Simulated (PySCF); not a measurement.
**C6H12BNSi (SMILES CB([SiH3])/C(C)=C\CC#N): density, localisation and related maps**

```xyz
21

C    -1.5803   -0.5377    1.5399
B    -0.8808    0.0197    0.2435
Si   -1.6568    1.5611   -0.7108
C     0.3497   -0.7571   -0.3147
C     0.1044   -2.1916   -0.7122
C     1.5749   -0.2443   -0.4418
C     1.9349    1.1529   -0.0080
C     2.2691    1.1379    1.3944
N     2.5291    1.0852    2.5068
H    -2.1111    0.2198    2.1133
H    -0.9050   -1.0607    2.2153
H    -2.3337   -1.2657    1.2293
H    -3.0614    1.3345   -1.0845
H    -1.6524    2.7986    0.0876
H    -0.9760    1.9159   -1.9682
H     0.9826   -2.6257   -1.1854
H    -0.1453   -2.7824    0.1682
H    -0.7348   -2.2567   -1.4037
H     2.4017   -0.8461   -0.7990
H     2.7959    1.5281   -0.5682
H     1.0866    1.8312   -0.1477
```

Geometry: GFN2-xTB.

Computed with PBE0/pcSseg-1, SCF density, gas phase, non-relativistic (PySCF).

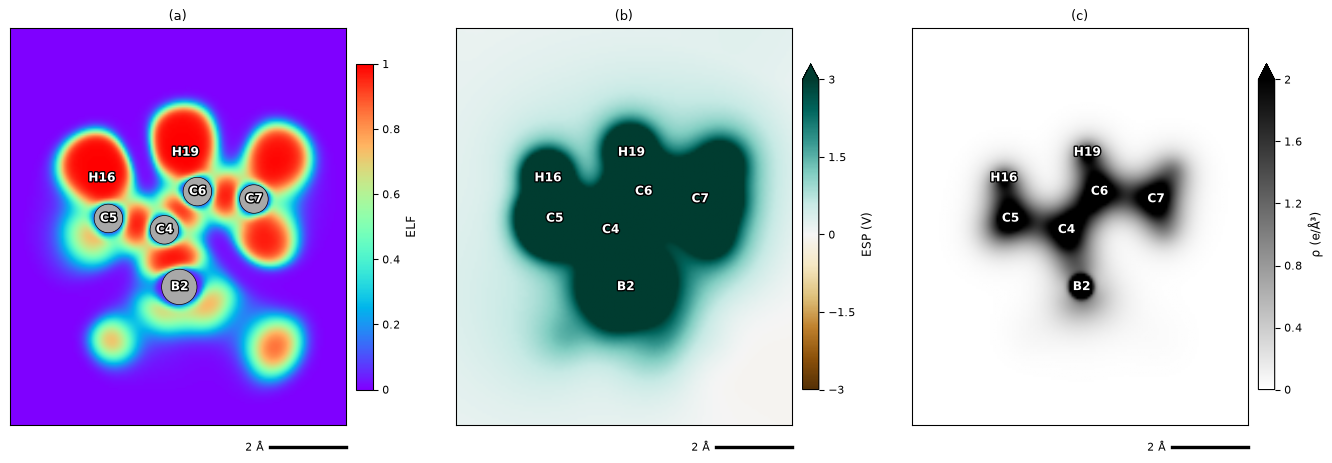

Figure 1. (a) ELF; (b) electrostatic potential; (c) electron density on the plane of atoms B2, C4 and C6. Grey discs cover the atomic cores in the ELF map.

### Read the bonding off the picture.

The plane passes through B, C and H nuclei. C–C (1.33 Å): the density is about 2.3 e/Å³ at the midpoint; the ELF peaks at about 0.90 between the atoms; a short, multiple covalent bond. C–B (1.56 Å): the density is about 1.4 e/Å³ at the midpoint; the ELF peaks at about 1 between the atoms: a covalent bond. C–H (1.08 Å): ρ is about 2 e/Å³ halfway; the ELF climbs to about 1 towards the hydrogen, as it does in any bond to H (a covalent bond by its length). C–C (1.51 Å): ρ is about 1.7 e/Å³ halfway; the ELF peaks at about 0.95 between the atoms: localised, covalent bonding. The potential has no marked negative region in this plane.

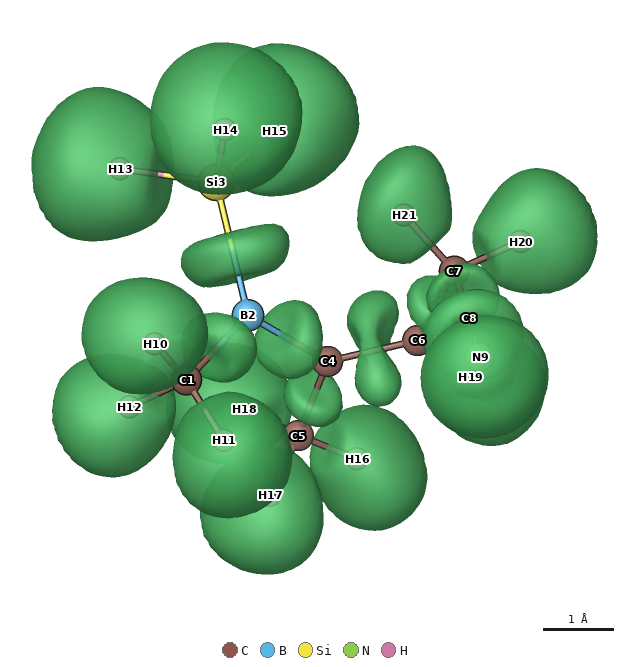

Figure 2. Isosurface of the ELF at 0.8 (green), seen at a tilt. Core shells and regions of very low density are left out.

### Where are the electrons localised?

The ELF exceeds this value in two regions between bonded B–C atoms (shared pairs), one region between bonded B–Si atoms (shared pairs), four regions between bonded C–C atoms (shared pairs), one region between bonded C–N atoms (shared pairs), twelve regions around hydrogen nuclei and one lobe on N, pointing away from the bonds (lone pairs). Profiles from the grid: C–N (1.14 Å): the ELF peaks at about 0.85 between the atoms: a multiple bond.

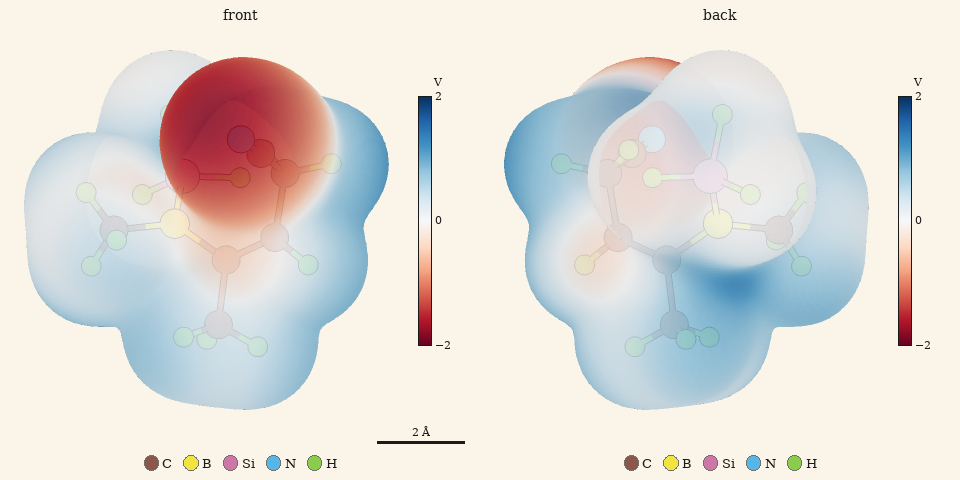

Figure 3. The electrostatic potential painted on the density surface at 0.001 e/bohr³, seen from the front and from behind; red is negative and blue positive.

### Describe the electrostatic potential map.

The most negative region (about −1.7 V) lies over N9, the most positive (about +1.2 V) over B2. N9 is a likely acceptor of a hydrogen bond.

### What dipole moment does the calculation give?

Its dipole moment is 3.57 D.

Time and hardware: the PBE0/pcSseg-1 NMR shielding run behind this (21 atoms in its input) took 63 s on one thread of Arm Neoverse V1, with a peak memory of 1.1 GiB. The host was shared, so the time is rough.
